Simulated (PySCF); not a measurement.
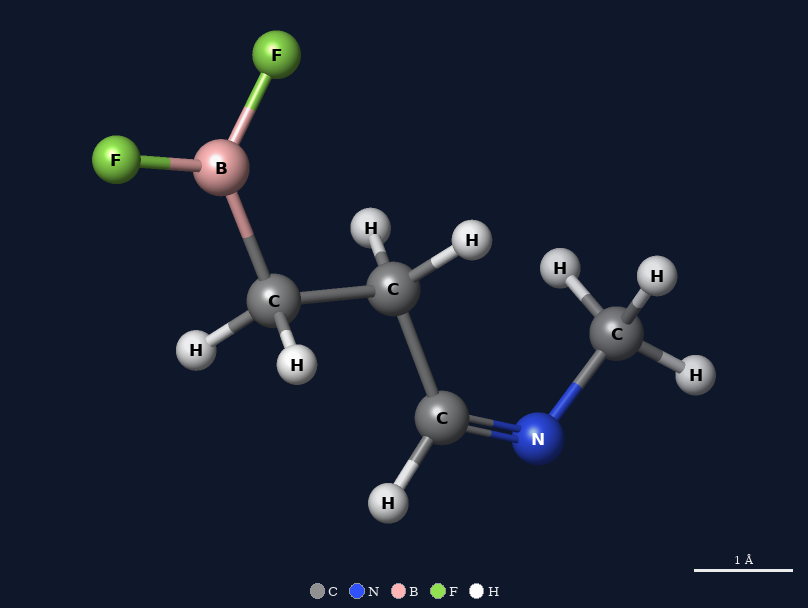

Ball-and-stick drawing of a structure.

The geometry was computed by an optimisation with GFN2-xTB. No frequency run is at hand to confirm it as a minimum.

Description:

The molecule is C4H8BF2N. Its SMILES string is `C/N=C\CCB(F)F`. It has no ring. Among its groups: imine. Coordination: 3 C tetrahedral; 1 N bent; 1 C trigonal planar; 1 B trigonal planar.

More results for the same structure follow; atom numbers are the same in all pictures, views and colours differ.

## Geometry

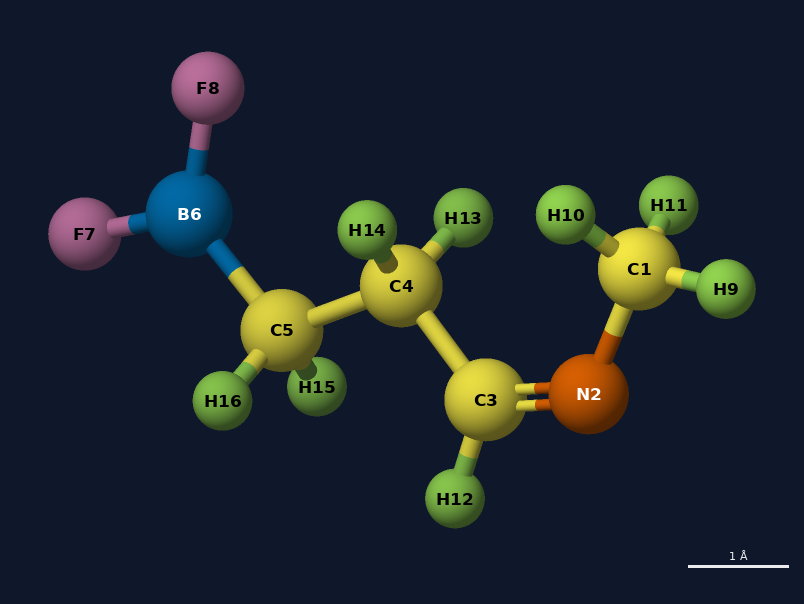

The atoms are numbered. No frequency run is at hand to confirm it as a minimum.

Give these bond angles: N2–C1–H10, N2–C1–H11, C3–C4–C5, C3–C4–H13, C3–C4–H14, C4–C5–B6, C4–C5–H16, C5–C4–H13, C5–C4–H14, C5–B6–F7, C5–B6–F8, B6–C5–H15.

| angle | degrees |
| --- | --- |
| N2–C1–H10 | 111.8 |
| N2–C1–H11 | 111.3 |
| C3–C4–C5 | 113.0 |
| C3–C4–H13 | 108.6 |
| C3–C4–H14 | 108.7 |
| C4–C5–B6 | 114.6 |
| C4–C5–H16 | 109.2 |
| C5–C4–H13 | 110.0 |
| C5–C4–H14 | 110.0 |
| C5–B6–F7 | 122.6 |
| C5–B6–F8 | 123.7 |
| B6–C5–H15 | 109.2 |

## Dipole moment

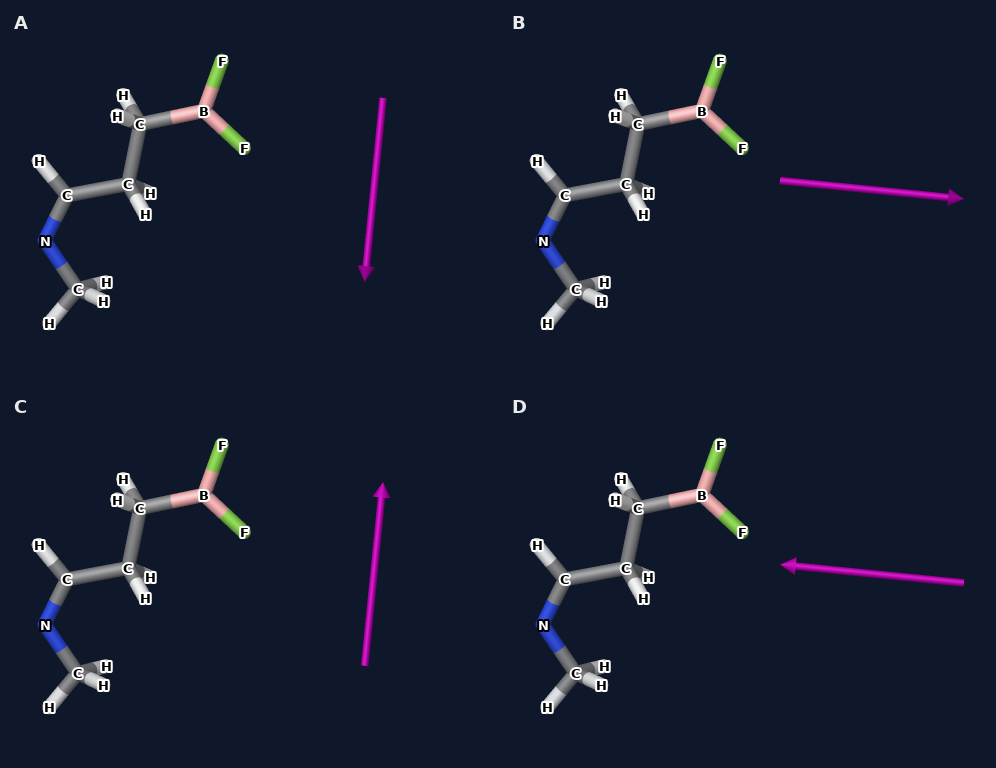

The same molecule four times, each with an arrow. No frequency run is at hand to confirm it as a minimum. Properties computed with PBE0/pcSseg-1, gas phase (PySCF 2.14.0).

Which arrow points along the dipole moment, from the negative to the positive end?

Answer. B. The dipole moment is 0.46 D.

## Bond orders

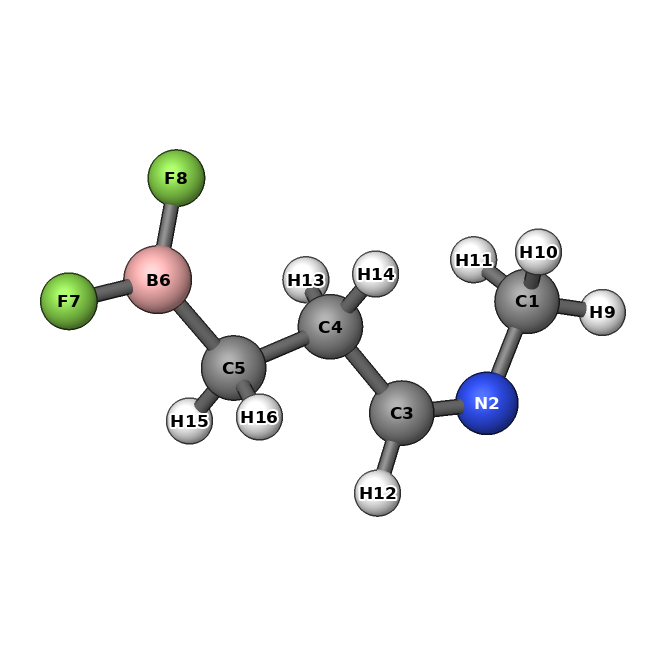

Every bond is drawn as one stick. No frequency run is at hand to confirm it as a minimum. Computed with PBE0/pcSseg-1 (PySCF 2.14.0).

Which bond between heavy atoms has the highest Mayer bond order?

Answer. N2–C3, 2.01, at a length of 1.256 Å.

List the Mayer bond orders of C1–N2, N2–C3, C3–C4, C4–C5, C5–B6, B6–F7, B6–F8 (bonds between heavy atoms, one of each equivalent set). Atoms whose distances differ by more than 0.02 Å in this geometry are listed apart.

```
 bond  Mayer order  length (Å)
C1–N2         0.98       1.436
N2–C3         2.01       1.256
C3–C4         0.98       1.503
C4–C5         1.01       1.531
C5–B6         0.98       1.578
B6–F7         1.13       1.318
B6–F8         1.12       1.317
```

## Charges

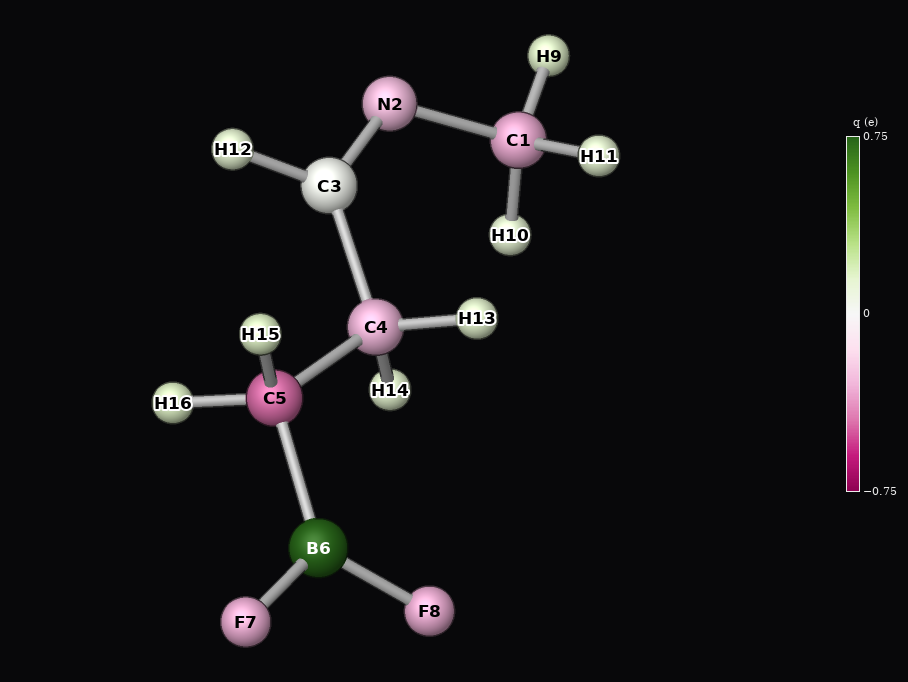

Atoms are coloured by their IAO charges. No frequency run is at hand to confirm it as a minimum. Properties computed with PBE0/pcSseg-1, gas phase (PySCF 2.14.0).

Which atom carries the highest charge (most positive or least negative)?

Answer. B6 (0.74 e).

And the lowest?

Answer. C5 (−0.46 e).

Give the IAO charges atom by atom.

```
atom  value (e)
  C1      −0.32
  N2      −0.27
  C3       0.02
  C4      −0.29
  C5      −0.46
  B6       0.74
  F7      −0.31
  F8      −0.31
  H9       0.16
 H10       0.13
 H11       0.14
 H12       0.14
 H13       0.15
 H14       0.15
 H15       0.17
 H16       0.17
```

The geometry is semi-empirical. Around B such bond lengths and angles can be off by a tenth of an ångström or more and by several degrees, and values that hang on the shape move with them.

Cost: the PBE0/pcSseg-1 NMR shielding run behind this (16 atoms in its input) took 26 s on one thread (processor not recorded).
